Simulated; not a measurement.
Run report: WH$_{2}$F$_{4}$, molecular dynamics (part 1 of 5)

The run: molecular dynamics of WH$_{2}$F$_{4}$. Method and program: RKS PBE/def2-SVP.

It belongs to a series of runs on one base structure; here: dynamics from the highest image of the converged band. Figures and captions count atoms from 1; the log counts them from 0 in places.

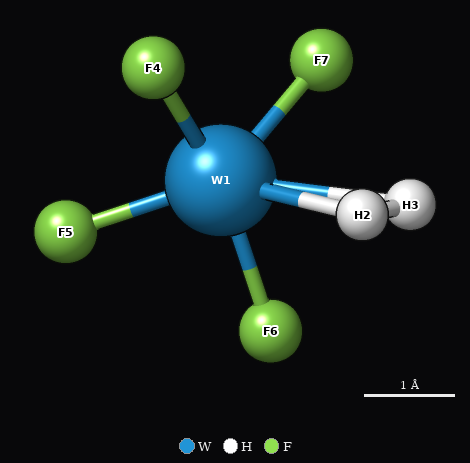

*The starting structure (ball-and-stick view, seen at a tilt; atoms are numbered from 1 in the order of the input). Sticks mark near contacts.*

Bond lengths as drawn: F–W 1.86 to 1.88 Å, H–H 0.81 Å and H–W 2.03 to 2.22 Å.

### Input file
```yaml
crystal:
  periodic: [false, false, false]
  atoms:
    - { symbol: W, position_ang: [-0.309876, 0.047542, -0.075251] }
    - { symbol: H, position_ang: [1.323147, -0.041916, 1.122331] }
    - { symbol: H, position_ang: [1.756704, -0.458426, 0.575342] }
    - { symbol: F, position_ang: [-0.518005, 1.892227, 0.08237] }
    - { symbol: F, position_ang: [-2.169614, -0.064559, -0.015105] }
    - { symbol: F, position_ang: [-0.287079, -1.723469, 0.498572] }
    - { symbol: F, position_ang: [0.974424, 0.348601, -1.418559] }
basis:
  gaussian: { orbitals: def2-SVP }
hamiltonian:
  xc: pbe
md:
  timestep: 0.5
  n_steps: 200
  ensemble: nve
  temperature: 300.0
  initial_velocities: maxwell_boltzmann
  seed: 5720
```

Machine: 2 threads of Arm Neoverse V2, 24 GiB of memory available, shared host.

Launched with:
```bash
dft run input.yaml --threads 2 --pin off --max-ram 3072MiB --backend cpu --events-out ev --progress --plain --runs-dir out
```

### What the program printed
```
Engine: dft, aarch64-unknown-linux-gnu
Functional definition: PBE
  parameter kappa = 0.804
  parameter beta = 0.06672455060314922
  exchange = pbe_x(kappa = kappa, mu = beta*pi^2/3)
  correlation = pbe_c(beta = beta)
1015 factors; their error is unknown
mean field evaluation 1: about -12704.9230 eV, gradient 6.3e1 eV
mean field evaluation 2: about -12613.7912 eV, gradient 2.4e2 eV
mean field evaluation 4: about -12711.0154 eV, gradient 1.6e1 eV
mean field evaluation 8: about -12711.4869 eV, gradient 2.9e-1 eV
mean field evaluation 16: about -12711.4177 eV, gradient 3.4e-3 eV
mean field -12711.41770319 eV, -467.1359844840 hartree, gradient 3.9e-6 eV, S^2 0.000000; 0 other end points of the search recorded, 0 dependent functions left out
the calculation of the forces begins
reference -12711.41776956 eV, -467.1359869228 hartree; 26, 26 occupied and 72, 72 virtual orbitals, 1015 factors
md step     0: t =     0.00 fs  T =   300.0 K  F+E_penalty+E_count = -12711.41770319 eV  E_kin = 0.193890 eV  conserved = -12711.22381319 eV  (36 SCF iters)
these checks for a lower state are left out or cut short: starts, cluster_reference, orbital_swaps, neighbouring_geometries, increment
1015 factors; their error is unknown
mean field evaluation 32: about -12711.4130 eV, gradient 1.4e-5 eV
mean field -12711.41296544 eV, -467.1358103749 hartree, gradient 1.4e-5 eV, S^2 0.000000; 0 other end points of the search recorded, 0 dependent functions left out
the calculation of the forces begins
reference -12711.41303181 eV, -467.1358128140 hartree; 26, 26 occupied and 72, 72 virtual orbitals, 1015 factors
md step     1: t =     0.50 fs  T =   293.0 K  F+E_penalty+E_count = -12711.41296544 eV  E_kin = 0.189342 eV  conserved = -12711.22362383 eV  (36 SCF iters)
[... from here on the SCF iterations and repeated set-up lines of each step are left out, up to the last step ...]
md step     2: t =     1.00 fs  T =   274.9 K  F+E_penalty+E_count = -12711.40103465 eV  E_kin = 0.177698 eV  conserved = -12711.22333667 eV  (36 SCF iters)
md step     3: t =     1.50 fs  T =   252.4 K  F+E_penalty+E_count = -12711.38617498 eV  E_kin = 0.163109 eV  conserved = -12711.22306645 eV  (36 SCF iters)
md step     4: t =     2.00 fs  T =   231.6 K  F+E_penalty+E_count = -12711.37255830 eV  E_kin = 0.149683 eV  conserved = -12711.22287558 eV  (35 SCF iters)
md step     5: t =     2.50 fs  T =   217.3 K  F+E_penalty+E_count = -12711.36320279 eV  E_kin = 0.140415 eV  conserved = -12711.22278762 eV  (35 SCF iters)
md step     6: t =     3.00 fs  T =   211.5 K  F+E_penalty+E_count = -12711.35952222 eV  E_kin = 0.136716 eV  conserved = -12711.22280654 eV  (37 SCF iters)
md step     7: t =     3.50 fs  T =   214.0 K  F+E_penalty+E_count = -12711.36121968 eV  E_kin = 0.138292 eV  conserved = -12711.22292771 eV  (35 SCF iters)
md step     8: t =     4.00 fs  T =   221.6 K  F+E_penalty+E_count = -12711.36636642 eV  E_kin = 0.143230 eV  conserved = -12711.22313667 eV  (34 SCF iters)
md step     9: t =     4.50 fs  T =   229.4 K  F+E_penalty+E_count = -12711.37167787 eV  E_kin = 0.148279 eV  conserved = -12711.22339866 eV  (35 SCF iters)
md step    10: t =     5.00 fs  T =   231.3 K  F+E_penalty+E_count = -12711.37314205 eV  E_kin = 0.149501 eV  conserved = -12711.22364152 eV  (35 SCF iters)
md step    11: t =     5.50 fs  T =   222.0 K  F+E_penalty+E_count = -12711.36720764 eV  E_kin = 0.143453 eV  conserved = -12711.22375449 eV  (36 SCF iters)
md step    12: t =     6.00 fs  T =   199.4 K  F+E_penalty+E_count = -12711.35250110 eV  E_kin = 0.128875 eV  conserved = -12711.22362651 eV  (36 SCF iters)
md step    13: t =     6.50 fs  T =   167.4 K  F+E_penalty+E_count = -12711.33140733 eV  E_kin = 0.108164 eV  conserved = -12711.22324337 eV  (36 SCF iters)
md step    14: t =     7.00 fs  T =   135.1 K  F+E_penalty+E_count = -12711.31007604 eV  E_kin = 0.087298 eV  conserved = -12711.22277810 eV  (36 SCF iters)
md step    15: t =     7.50 fs  T =   113.2 K  F+E_penalty+E_count = -12711.29568114 eV  E_kin = 0.073153 eV  conserved = -12711.22252851 eV  (36 SCF iters)
md step    16: t =     8.00 fs  T =   107.3 K  F+E_penalty+E_count = -12711.29201631 eV  E_kin = 0.069346 eV  conserved = -12711.22267074 eV  (36 SCF iters)
md step    17: t =     8.50 fs  T =   114.3 K  F+E_penalty+E_count = -12711.29694770 eV  E_kin = 0.073864 eV  conserved = -12711.22308397 eV  (36 SCF iters)
md step    18: t =     9.00 fs  T =   124.8 K  F+E_penalty+E_count = -12711.30413653 eV  E_kin = 0.080661 eV  conserved = -12711.22347603 eV  (36 SCF iters)
md step    19: t =     9.50 fs  T =   129.5 K  F+E_penalty+E_count = -12711.30731667 eV  E_kin = 0.083675 eV  conserved = -12711.22364163 eV  (36 SCF iters)
md step    20: t =    10.00 fs  T =   123.7 K  F+E_penalty+E_count = -12711.30348305 eV  E_kin = 0.079919 eV  conserved = -12711.22356452 eV  (36 SCF iters)
md step    21: t =    10.50 fs  T =   108.3 K  F+E_penalty+E_count = -12711.29335844 eV  E_kin = 0.070014 eV  conserved = -12711.22334409 eV  (36 SCF iters)
md step    22: t =    11.00 fs  T =    88.1 K  F+E_penalty+E_count = -12711.28003127 eV  E_kin = 0.056939 eV  conserved = -12711.22309261 eV  (35 SCF iters)
md step    23: t =    11.50 fs  T =    68.7 K  F+E_penalty+E_count = -12711.26725894 eV  E_kin = 0.044374 eV  conserved = -12711.22288457 eV  (36 SCF iters)
md step    24: t =    12.00 fs  T =    54.9 K  F+E_penalty+E_count = -12711.25825526 eV  E_kin = 0.035501 eV  conserved = -12711.22275475 eV  (36 SCF iters)
md step    25: t =    12.50 fs  T =    50.1 K  F+E_penalty+E_count = -12711.25507033 eV  E_kin = 0.032357 eV  conserved = -12711.22271288 eV  (36 SCF iters)
md step    26: t =    13.00 fs  T =    55.1 K  F+E_penalty+E_count = -12711.25837765 eV  E_kin = 0.035621 eV  conserved = -12711.22275705 eV  (35 SCF iters)
md step    27: t =    13.50 fs  T =    69.0 K  F+E_penalty+E_count = -12711.26747823 eV  E_kin = 0.044599 eV  conserved = -12711.22287920 eV  (36 SCF iters)
md step    28: t =    14.00 fs  T =    88.8 K  F+E_penalty+E_count = -12711.28043503 eV  E_kin = 0.057372 eV  conserved = -12711.22306327 eV  (36 SCF iters)
md step    29: t =    14.50 fs  T =   110.0 K  F+E_penalty+E_count = -12711.29436210 eV  E_kin = 0.071085 eV  conserved = -12711.22327759 eV  (36 SCF iters)
md step    30: t =    15.00 fs  T =   127.7 K  F+E_penalty+E_count = -12711.30597244 eV  E_kin = 0.082506 eV  conserved = -12711.22346595 eV  (35 SCF iters)
md step    31: t =    15.50 fs  T =   137.6 K  F+E_penalty+E_count = -12711.31248851 eV  E_kin = 0.088938 eV  conserved = -12711.22355034 eV  (35 SCF iters)
md step    32: t =    16.00 fs  T =   138.3 K  F+E_penalty+E_count = -12711.31283935 eV  E_kin = 0.089380 eV  conserved = -12711.22345948 eV  (36 SCF iters)
md step    33: t =    16.50 fs  T =   132.3 K  F+E_penalty+E_count = -12711.30867006 eV  E_kin = 0.085481 eV  conserved = -12711.22318938 eV  (35 SCF iters)
md step    34: t =    17.00 fs  T =   126.0 K  F+E_penalty+E_count = -12711.30427439 eV  E_kin = 0.081419 eV  conserved = -12711.22285543 eV  (34 SCF iters)
md step    35: t =    17.50 fs  T =   127.1 K  F+E_penalty+E_count = -12711.30477592 eV  E_kin = 0.082120 eV  conserved = -12711.22265576 eV  (35 SCF iters)
md step    36: t =    18.00 fs  T =   140.0 K  F+E_penalty+E_count = -12711.31318995 eV  E_kin = 0.090463 eV  conserved = -12711.22272677 eV  (35 SCF iters)
md step    37: t =    18.50 fs  T =   163.1 K  F+E_penalty+E_count = -12711.32844710 eV  E_kin = 0.105425 eV  conserved = -12711.22302167 eV  (35 SCF iters)
md step    38: t =    19.00 fs  T =   189.9 K  F+E_penalty+E_count = -12711.34606033 eV  E_kin = 0.122704 eV  conserved = -12711.22335599 eV  (35 SCF iters)
md step    39: t =    19.50 fs  T =   212.4 K  F+E_penalty+E_count = -12711.36081281 eV  E_kin = 0.137250 eV  conserved = -12711.22356248 eV  (35 SCF iters)
md step    40: t =    20.00 fs  T =   225.4 K  F+E_penalty+E_count = -12711.36929012 eV  E_kin = 0.145703 eV  conserved = -12711.22358756 eV  (35 SCF iters)
md step    41: t =    20.50 fs  T =   228.0 K  F+E_penalty+E_count = -12711.37080738 eV  E_kin = 0.147333 eV  conserved = -12711.22347410 eV  (37 SCF iters)
md step    42: t =    21.00 fs  T =   222.2 K  F+E_penalty+E_count = -12711.36687483 eV  E_kin = 0.143577 eV  conserved = -12711.22329754 eV  (35 SCF iters)
md step    43: t =    21.50 fs  T =   211.9 K  F+E_penalty+E_count = -12711.36009282 eV  E_kin = 0.136972 eV  conserved = -12711.22312069 eV  (35 SCF iters)
md step    44: t =    22.00 fs  T =   201.4 K  F+E_penalty+E_count = -12711.35316991 eV  E_kin = 0.130189 eV  conserved = -12711.22298057 eV  (35 SCF iters)
md step    45: t =    22.50 fs  T =   194.0 K  F+E_penalty+E_count = -12711.34830458 eV  E_kin = 0.125411 eV  conserved = -12711.22289335 eV  (35 SCF iters)
md step    46: t =    23.00 fs  T =   191.9 K  F+E_penalty+E_count = -12711.34688747 eV  E_kin = 0.124024 eV  conserved = -12711.22286345 eV  (35 SCF iters)
md step    47: t =    23.50 fs  T =   195.7 K  F+E_penalty+E_count = -12711.34940018 eV  E_kin = 0.126510 eV  conserved = -12711.22289009 eV  (36 SCF iters)
md step    48: t =    24.00 fs  T =   204.9 K  F+E_penalty+E_count = -12711.35541374 eV  E_kin = 0.132444 eV  conserved = -12711.22297022 eV  (37 SCF iters)
md step    49: t =    24.50 fs  T =   217.5 K  F+E_penalty+E_count = -12711.36364513 eV  E_kin = 0.140548 eV  conserved = -12711.22309744 eV  (36 SCF iters)
md step    50: t =    25.00 fs  T =   230.3 K  F+E_penalty+E_count = -12711.37208675 eV  E_kin = 0.148831 eV  conserved = -12711.22325605 eV  (36 SCF iters)
md step    51: t =    25.50 fs  T =   239.6 K  F+E_penalty+E_count = -12711.37827843 eV  E_kin = 0.154861 eV  conserved = -12711.22341730 eV  (36 SCF iters)
md step    52: t =    26.00 fs  T =   241.8 K  F+E_penalty+E_count = -12711.37979991 eV  E_kin = 0.156267 eV  conserved = -12711.22353328 eV  (37 SCF iters)
md step    53: t =    26.50 fs  T =   234.4 K  F+E_penalty+E_count = -12711.37503266 eV  E_kin = 0.151488 eV  conserved = -12711.22354462 eV  (36 SCF iters)
md step    54: t =    27.00 fs  T =   217.6 K  F+E_penalty+E_count = -12711.36405415 eV  E_kin = 0.140647 eV  conserved = -12711.22340747 eV  (36 SCF iters)
md step    55: t =    27.50 fs  T =   195.1 K  F+E_penalty+E_count = -12711.34923126 eV  E_kin = 0.126092 eV  conserved = -12711.22313905 eV  (37 SCF iters)
md step    56: t =    28.00 fs  T =   173.3 K  F+E_penalty+E_count = -12711.33485778 eV  E_kin = 0.112013 eV  conserved = -12711.22284524 eV  (36 SCF iters)
md step    57: t =    28.50 fs  T =   159.1 K  F+E_penalty+E_count = -12711.32549537 eV  E_kin = 0.102815 eV  conserved = -12711.22268024 eV  (37 SCF iters)
md step    58: t =    29.00 fs  T =   156.2 K  F+E_penalty+E_count = -12711.32367862 eV  E_kin = 0.100941 eV  conserved = -12711.22273740 eV  (37 SCF iters)
md step    59: t =    29.50 fs  T =   163.3 K  F+E_penalty+E_count = -12711.32854228 eV  E_kin = 0.105570 eV  conserved = -12711.22297276 eV  (36 SCF iters)
md step    60: t =    30.00 fs  T =   175.2 K  F+E_penalty+E_count = -12711.33645150 eV  E_kin = 0.113207 eV  conserved = -12711.22324459 eV  (36 SCF iters)
md step    61: t =    30.50 fs  T =   185.2 K  F+E_penalty+E_count = -12711.34308985 eV  E_kin = 0.119667 eV  conserved = -12711.22342305 eV  (36 SCF iters)
md step    62: t =    31.00 fs  T =   188.7 K  F+E_penalty+E_count = -12711.34544362 eV  E_kin = 0.121983 eV  conserved = -12711.22346021 eV  (36 SCF iters)
md step    63: t =    31.50 fs  T =   184.5 K  F+E_penalty+E_count = -12711.34262578 eV  E_kin = 0.119244 eV  conserved = -12711.22338201 eV  (37 SCF iters)
md step    64: t =    32.00 fs  T =   173.8 K  F+E_penalty+E_count = -12711.33558169 eV  E_kin = 0.112339 eV  conserved = -12711.22324317 eV  (37 SCF iters)
md step    65: t =    32.50 fs  T =   159.7 K  F+E_penalty+E_count = -12711.32629226 eV  E_kin = 0.103198 eV  conserved = -12711.22309399 eV  (37 SCF iters)
md step    66: t =    33.00 fs  T =   145.5 K  F+E_penalty+E_count = -12711.31699775 eV  E_kin = 0.094031 eV  conserved = -12711.22296672 eV  (36 SCF iters)
md step    67: t =    33.50 fs  T =   134.3 K  F+E_penalty+E_count = -12711.30966773 eV  E_kin = 0.086790 eV  conserved = -12711.22287741 eV  (37 SCF iters)
md step    68: t =    34.00 fs  T =   128.2 K  F+E_penalty+E_count = -12711.30571691 eV  E_kin = 0.082886 eV  conserved = -12711.22283070 eV  (36 SCF iters)
md step    69: t =    34.50 fs  T =   128.5 K  F+E_penalty+E_count = -12711.30589427 eV  E_kin = 0.083067 eV  conserved = -12711.22282692 eV  (36 SCF iters)
md step    70: t =    35.00 fs  T =   135.2 K  F+E_penalty+E_count = -12711.31026430 eV  E_kin = 0.087401 eV  conserved = -12711.22286351 eV  (37 SCF iters)
md step    71: t =    35.50 fs  T =   147.5 K  F+E_penalty+E_count = -12711.31824140 eV  E_kin = 0.095306 eV  conserved = -12711.22293580 eV  (37 SCF iters)
md step    72: t =    36.00 fs  T =   163.4 K  F+E_penalty+E_count = -12711.32866581 eV  E_kin = 0.105629 eV  conserved = -12711.22303675 eV  (37 SCF iters)
md step    73: t =    36.50 fs  T =   180.7 K  F+E_penalty+E_count = -12711.33993359 eV  E_kin = 0.116780 eV  conserved = -12711.22315316 eV  (37 SCF iters)
md step    74: t =    37.00 fs  T =   196.4 K  F+E_penalty+E_count = -12711.35021763 eV  E_kin = 0.126954 eV  conserved = -12711.22326388 eV  (37 SCF iters)
md step    75: t =    37.50 fs  T =   208.1 K  F+E_penalty+E_count = -12711.35780881 eV  E_kin = 0.134468 eV  conserved = -12711.22334046 eV  (36 SCF iters)
md step    76: t =    38.00 fs  T =   213.9 K  F+E_penalty+E_count = -12711.36156823 eV  E_kin = 0.138217 eV  conserved = -12711.22335127 eV  (36 SCF iters)
md step    77: t =    38.50 fs  T =   213.7 K  F+E_penalty+E_count = -12711.36139990 eV  E_kin = 0.138124 eV  conserved = -12711.22327577 eV  (37 SCF iters)
md step    78: t =    39.00 fs  T =   209.5 K  F+E_penalty+E_count = -12711.35852743 eV  E_kin = 0.135403 eV  conserved = -12711.22312478 eV  (37 SCF iters)
md step    79: t =    39.50 fs  T =   204.8 K  F+E_penalty+E_count = -12711.35529573 eV  E_kin = 0.132345 eV  conserved = -12711.22295029 eV  (37 SCF iters)
md step    80: t =    40.00 fs  T =   203.5 K  F+E_penalty+E_count = -12711.35436876 eV  E_kin = 0.131540 eV  conserved = -12711.22282877 eV  (37 SCF iters)
md step    81: t =    40.50 fs  T =   208.5 K  F+E_penalty+E_count = -12711.35758558 eV  E_kin = 0.134766 eV  conserved = -12711.22281917 eV  (36 SCF iters)
md step    82: t =    41.00 fs  T =   220.0 K  F+E_penalty+E_count = -12711.36509925 eV  E_kin = 0.142178 eV  conserved = -12711.22292164 eV  (49 SCF iters)
md step    83: t =    41.50 fs  T =   235.6 K  F+E_penalty+E_count = -12711.37536180 eV  E_kin = 0.152282 eV  conserved = -12711.22308004 eV  (36 SCF iters)
md step    84: t =    42.00 fs  T =   251.8 K  F+E_penalty+E_count = -12711.38593728 eV  E_kin = 0.162716 eV  conserved = -12711.22322120 eV  (36 SCF iters)
md step    85: t =    42.50 fs  T =   265.0 K  F+E_penalty+E_count = -12711.39458629 eV  E_kin = 0.171290 eV  conserved = -12711.22329674 eV  (37 SCF iters)
md step    86: t =    43.00 fs  T =   273.4 K  F+E_penalty+E_count = -12711.40001738 eV  E_kin = 0.176720 eV  conserved = -12711.22329727 eV  (36 SCF iters)
md step    87: t =    43.50 fs  T =   276.7 K  F+E_penalty+E_count = -12711.40207504 eV  E_kin = 0.178834 eV  conserved = -12711.22324095 eV  (36 SCF iters)
md step    88: t =    44.00 fs  T =   275.9 K  F+E_penalty+E_count = -12711.40150108 eV  E_kin = 0.178346 eV  conserved = -12711.22315554 eV  (36 SCF iters)
md step    89: t =    44.50 fs  T =   273.0 K  F+E_penalty+E_count = -12711.39952924 eV  E_kin = 0.176464 eV  conserved = -12711.22306561 eV  (36 SCF iters)
md step    90: t =    45.00 fs  T =   270.0 K  F+E_penalty+E_count = -12711.39750744 eV  E_kin = 0.174520 eV  conserved = -12711.22298767 eV  (36 SCF iters)
md step    91: t =    45.50 fs  T =   268.8 K  F+E_penalty+E_count = -12711.39663017 eV  E_kin = 0.173699 eV  conserved = -12711.22293088 eV  (36 SCF iters)
md step    92: t =    46.00 fs  T =   270.6 K  F+E_penalty+E_count = -12711.39778321 eV  E_kin = 0.174884 eV  conserved = -12711.22289877 eV  (36 SCF iters)
md step    93: t =    46.50 fs  T =   276.3 K  F+E_penalty+E_count = -12711.40147505 eV  E_kin = 0.178583 eV  conserved = -12711.22289156 eV  (37 SCF iters)
md step    94: t =    47.00 fs  T =   286.1 K  F+E_penalty+E_count = -12711.40782448 eV  E_kin = 0.184917 eV  conserved = -12711.22290742 eV  (35 SCF iters)
md step    95: t =    47.50 fs  T =   299.6 K  F+E_penalty+E_count = -12711.41658480 eV  E_kin = 0.193642 eV  conserved = -12711.22294305 eV  (35 SCF iters)
md step    96: t =    48.00 fs  T =   316.0 K  F+E_penalty+E_count = -12711.42719513 eV  E_kin = 0.204201 eV  conserved = -12711.22299373 eV  (35 SCF iters)
md step    97: t =    48.50 fs  T =   333.9 K  F+E_penalty+E_count = -12711.43885713 eV  E_kin = 0.215804 eV  conserved = -12711.22305308 eV  (35 SCF iters)
md step    98: t =    49.00 fs  T =   352.0 K  F+E_penalty+E_count = -12711.45063934 eV  E_kin = 0.227527 eV  conserved = -12711.22311279 eV  (35 SCF iters)
md step    99: t =    49.50 fs  T =   368.9 K  F+E_penalty+E_count = -12711.46161004 eV  E_kin = 0.238447 eV  conserved = -12711.22316303 eV  (35 SCF iters)
md step   100: t =    50.00 fs  T =   383.4 K  F+E_penalty+E_count = -12711.47099286 eV  E_kin = 0.247799 eV  conserved = -12711.22319400 eV  (35 SCF iters)
md step   101: t =    50.50 fs  T =   394.7 K  F+E_penalty+E_count = -12711.47832374 eV  E_kin = 0.255127 eV  conserved = -12711.22319715 eV  (35 SCF iters)
md step   102: t =    51.00 fs  T =   402.9 K  F+E_penalty+E_count = -12711.48357713 eV  E_kin = 0.260408 eV  conserved = -12711.22316927 eV  (35 SCF iters)
md step   103: t =    51.50 fs  T =   408.6 K  F+E_penalty+E_count = -12711.48721064 eV  E_kin = 0.264096 eV  conserved = -12711.22311475 eV  (35 SCF iters)
md step   104: t =    52.00 fs  T =   413.2 K  F+E_penalty+E_count = -12711.49008978 eV  E_kin = 0.267043 eV  conserved = -12711.22304675 eV  (35 SCF iters)
md step   105: t =    52.50 fs  T =   418.2 K  F+E_penalty+E_count = -12711.49328358 eV  E_kin = 0.270300 eV  conserved = -12711.22298395 eV  (35 SCF iters)
md step   106: t =    53.00 fs  T =   425.2 K  F+E_penalty+E_count = -12711.49778089 eV  E_kin = 0.274836 eV  conserved = -12711.22294462 eV  (35 SCF iters)
md step   107: t =    53.50 fs  T =   435.2 K  F+E_penalty+E_count = -12711.50422125 eV  E_kin = 0.281284 eV  conserved = -12711.22293701 eV  (35 SCF iters)
md step   108: t =    54.00 fs  T =   448.4 K  F+E_penalty+E_count = -12711.51275265 eV  E_kin = 0.289794 eV  conserved = -12711.22295891 eV  (35 SCF iters)
md step   109: t =    54.50 fs  T =   464.3 K  F+E_penalty+E_count = -12711.52305789 eV  E_kin = 0.300060 eV  conserved = -12711.22299813 eV  (34 SCF iters)
md step   110: t =    55.00 fs  T =   482.0 K  F+E_penalty+E_count = -12711.53452736 eV  E_kin = 0.311488 eV  conserved = -12711.22303891 eV  (32 SCF iters)
md step   111: t =    55.50 fs  T =   500.4 K  F+E_penalty+E_count = -12711.54649072 eV  E_kin = 0.323423 eV  conserved = -12711.22306816 eV  (34 SCF iters)
```

Time and hardware: the PBE/def2-SVP dynamics run behind this (7 atoms in its input) needed 5.8 min (wall time) on 2 threads of Arm Neoverse V2. The machine was shared with other jobs. The program was a development build.
